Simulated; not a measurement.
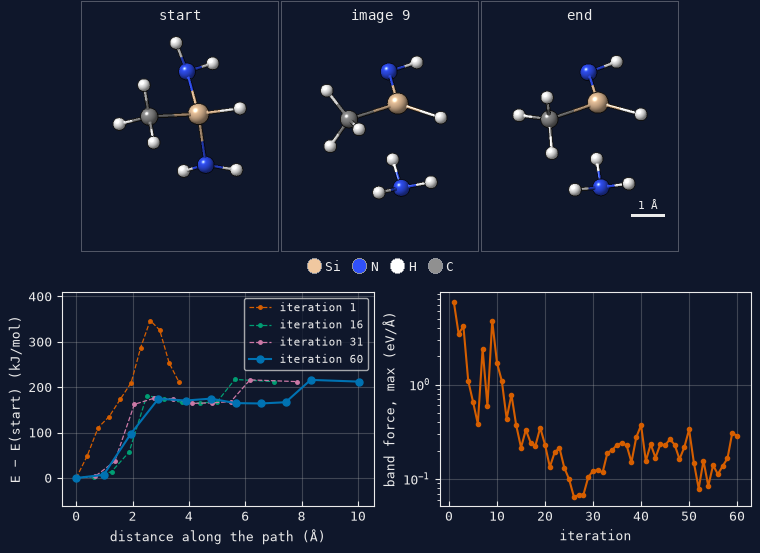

A nudged-elastic-band calculation for CH$_{8}$N$_{2}$Si. Images are numbered from 0 (start) to 10 (end). The plot follows the band through its iterations. Style: ball-and-stick. Shown from a free direction.

All numbers below come from RKS revPBE-D4/cc-pVDZ. Settings: 9 movable images; climbing image; force threshold 0.03 eV/Å; iteration limit 60; starting path through a guess of the saddle point.

Did the band converge, and can the barrier be trusted?

The result isn't final. The band hadn't converged when the run stopped after 60 iterations. The largest component of the band force went from 7.5 to 0.28 eV/Å. The barrier read from it is provisional, though the highest image hardly moved in the last two iterations. The first iteration put the highest image at 347.0 kJ/mol. Forward barrier 216.2 kJ/mol, backward barrier 3.8 kJ/mol, with image 9 at the top; the reaction energy is +212.3 kJ/mol.

The run took 12 min on 2 threads of AMD EPYC 9R45 96-Core Processor (Zen 5), with other jobs on the host, peak memory 0.17 GiB.
